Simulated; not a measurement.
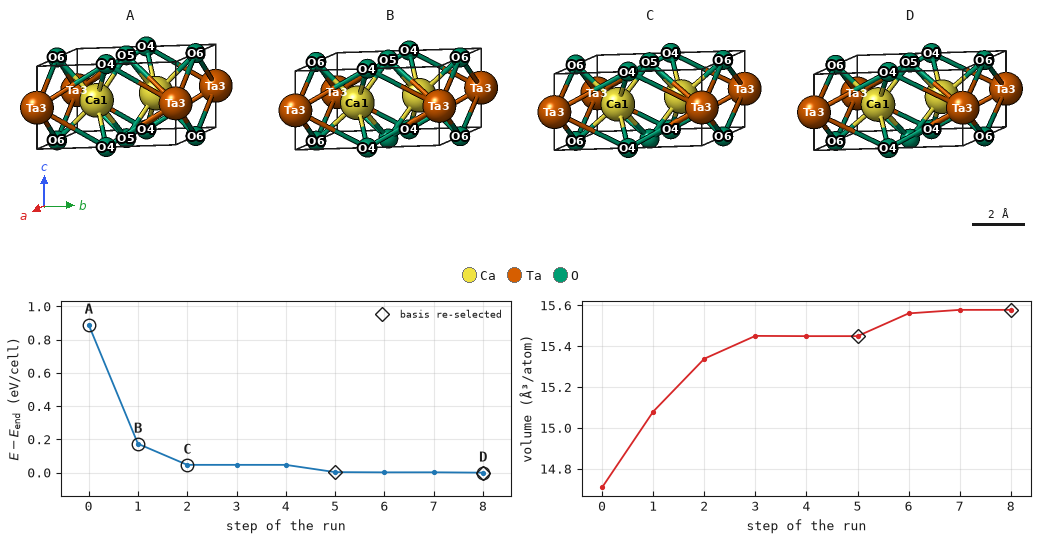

Frames of a relaxation of a crystal of Ca2TaO3 (a generated structure, set up in P6/mmm), marked on the history of the run. Style: ball-and-stick. Shown: the cell of the calculation, slightly off an axis.

These are results of an electronic-structure code, DFT PBE, scalar-relativistic, plane waves, PAW, not measurements.

The input:
```yaml
crystal:
  lattice:
    - [5.58091436, 0.0, 0.0]
    - [-2.79045718, 4.83321361, 0.0]
    - [0.0, 0.0, 3.27182146]
  atoms:
    - { symbol: Ca, position: [0.66666667, 0.33333333, 0.5] }
    - { symbol: Ca, position: [0.33333333, 0.66666667, 0.5] }
    - { symbol: Ta, position: [0.0, 0.0, 0.5], spin: 1.91 }
    - { symbol: O, position: [0.0, 0.5, 0.0], spin: -0.17 }
    - { symbol: O, position: [0.5, 0.5, 0.0], spin: -0.17 }
    - { symbol: O, position: [0.5, 0.0, 0.0], spin: -0.17 }
basis:
  ecutwfc: 420
kpoints:
  mp_grid: { grid: [12, 12, 12] }
hamiltonian:
  xc: pbe
scf:
  occupations: { method: gaussian, width: 0.1 }
output:
  forces: true
  stress: true
  eigenvalues: true
  populations: true
magnetization:
  spin_polarized: true
relax:
  adjacent_minimum: "off"
  f_tol: 0.01
  max_steps: 80
  cell: { stress_tol: 0.05 }
```

Run as
```bash
dft run input.yaml --threads 1 --pin off --max-ram 2560MiB --backend cpu --events-out ev --progress --plain --runs-dir out
```

Question: What happens along the run?

Answer: No atom moves by more than 0.005 Å relative to the cell. The volume changes by +5.9 %, with a = b 5.581 → 5.991 Å (+7.3 %), c 3.272 → 3.007 Å (−8.1 %). Some distances before and after: Ca1–Ca1 3.272 → 3.007 Å, Ta3–Ta3 3.272 → 3.007 Å, Ca1–Ca2 3.222 → 3.459 Å, Ca1–Ta3 3.222 → 3.459 Å. Among the angles between lasting bonds that change: Ca1–O5–Ca1 90.9° → 82.0°, O4–Ca1–O4 90.9° → 82.0°, Ca1–O5–Ca2 89.1° → 98.0°. The space group stays P6/mmm (No. 191). Over 6 accepted moves (8 points after the start) the energy falls by 0.891 eV per cell of the calculation. All forces vanish by symmetry, so only the cell relaxes. Pressure: 2.23 GPa at the start and 0.00 GPa at the end. At 2 points the geometry stayed and the basis and grid were re-selected for the new cell (energy shift of 43.8 meV per cell of the calculation at most each time). The run took 8.2 min on 1 thread of Intel(R) Xeon(R) Processor @ 2.70GHz, on a shared host, peak memory 0.85 GiB. Energy changes below include the shifts from bases selected anew. From step 0 to 1: volume +2.5 %, energy −0.717 eV per cell of the calculation. From step 1 to 2: volume +1.7 %, energy −0.127 eV per cell of the calculation. From step 2 to 8: volume +1.6 %, energy −46.9 meV per cell of the calculation.

| step | E − E(0), meV/atom | pressure, GPa | volume, Å³/atom | note |
| --- | --- | --- | --- | --- |
| 0 | 0.00 | 2.23 | 14.709 |  |
| 1 | -119.46 | 1.41 | 15.080 |  |
| 2 | -140.62 | 0.67 | 15.339 |  |
| 3 | -140.62 | -0.02 | 15.451 |  |
| 4 | -140.62 | 0.00 | 15.450 |  |
| 5 | -147.92 | 0.63 | 15.450 | same geometry, new basis |
| 6 | -148.13 | 0.08 | 15.561 |  |
| 7 | -148.09 | -0.01 | 15.578 |  |
| 8 | -148.44 | 0.00 | 15.578 | same geometry, new basis |
